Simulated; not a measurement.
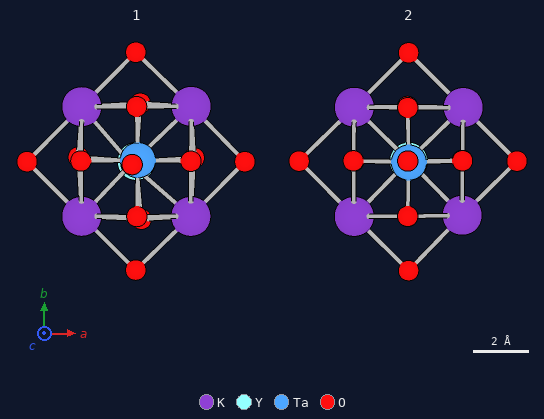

Two geometries of a defect cell of composition K8YTa7O24, drawn at one scale. One is the start of a relaxation, the other its converged end. A ball-and-stick model of the atoms within 4.2 Å of the atom that moves most (axes of the cell of the calculation (origin shifted)), seen along the c axis.

Method: DFT, PBEsol, PAW, plane waves. Set-up: plane-wave cutoff 420 eV; k-point mesh 1 × 1 × 1; mesh shifted by (0.25, 0.25, 0.25); collinear spin; atoms relaxed in a fixed cell; force threshold 0.03 eV/Å; at most 80 steps.

Which geometry has the lower energy?

Answer. Structure 1 is the relaxed one. The atoms of the start lie slightly off their symmetric places, so part of the fall in energy undoes that. The atom that moves furthest is an O atom (0.27 Å along [−2 −1 1]). By element the largest moves are O 0.27 Å, Ta 0.10 Å, K 0.06 Å, Y 0.01 Å. The lattice vectors keep their values. Some distances before and after: K–O 2.788 → 3.052 Å, K–O 2.820 → 3.047 Å, K–O 2.853 → 2.632 Å, K–O 2.862 → 3.050 Å. Bond angles that change, for instance: O–Ta–O 176.1° → 163.0°, K–O–Ta 88.4° → 100.8°, Y–O–Ta 177.2° → 165.3°. The energy falls by 2.309 eV per cell of the calculation in 6 geometry steps. The largest force component goes from 6.1 to 0.025 eV/Å.

Limits of the set-up: the periodic images lie only 8.0 Å apart, so the values are limited by the cell's size.

Timing: the PBEsol relaxation behind this (40 atoms in its input) needed 65 s (wall time) on 7 threads of Arm Neoverse V2. The command was `dft run in.yaml --threads 7 --pin off --max-ram 13300MiB --runs-dir r --events-out ev --progress --plain`. The host was shared, and the program was a development build.
